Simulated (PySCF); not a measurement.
C$_{5}$H$_{2}$F$_{2}$O$_{2}$

Input

```
{"job": {"kind": "nmr", "xc": "PBE0", "basis": "pcSseg-1"}, "charge": 0, "multiplicity": 1}
O      2.718843     1.046059     0.257231
C      2.059472     0.077189     0.087833
F      2.653425    -1.134633    -0.070499
C      0.613998    -0.028473     0.017216
C     -0.332639     0.969414     0.130888
C     -1.563677     0.308692    -0.015225
F     -2.768669     0.865550     0.022292
C     -1.296033    -1.024106    -0.205590
O      0.017620    -1.222581    -0.185108
H     -0.155702     2.012038     0.293603
H     -1.941214    -1.866478    -0.358604
```

Command:

```sh
OMP_NUM_THREADS=1 python probes_run.py task.json out
```

Geometry: GFN2-xTB.

Level of theory: PBE0/pcSseg-1, SCF density, gas phase, non-relativistic in PySCF 2.14.0.

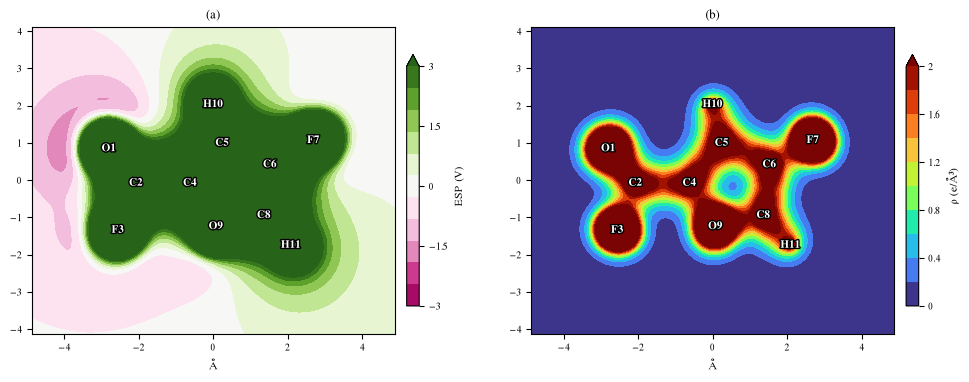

Figure 1. (a) molecular electrostatic potential; (b) total electron density on the molecular plane.

### Read the bonding off the picture.

- The plane passes through O, C, F and H nuclei.
- C–O (1.18 Å): ρ is about 3.5 e/Å³ halfway.
- C–F (1.33 Å): ρ is about 2.4 e/Å³ halfway.
- C–C (1.37 Å): the density is about 2.2 e/Å³ at the midpoint.
- C–H (1.07 Å): ρ is about 2.1 e/Å³ halfway.
- C–O (1.33 Å): the density is about 2.5 e/Å³ at the midpoint.
- In this plane, outside the dense part of the molecule, the potential is most negative (−1.6 V) near O1.

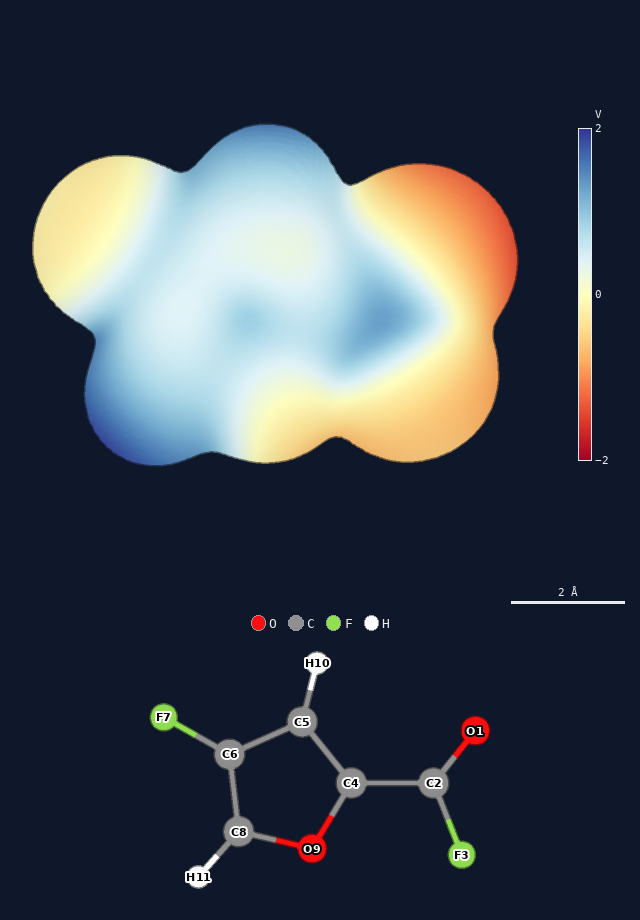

Figure 2. The electrostatic potential painted on the density surface at 0.002 e/bohr³, seen across its widest extent; the colour scale runs from red (negative) to blue (positive). The bare structure is drawn below in the same view.

### Describe the electrostatic potential map.

The most negative region (about −1.4 V) lies over O1, the most positive (about +1.8 V) over H11. O1 is a likely acceptor of a hydrogen bond.

### How polar is the molecule by this calculation?

Its dipole moment is 3.06 D.

The PBE0/pcSseg-1 NMR shielding run behind this (11 atoms in its input) needed 67 s (wall time) on one thread (processor not recorded).
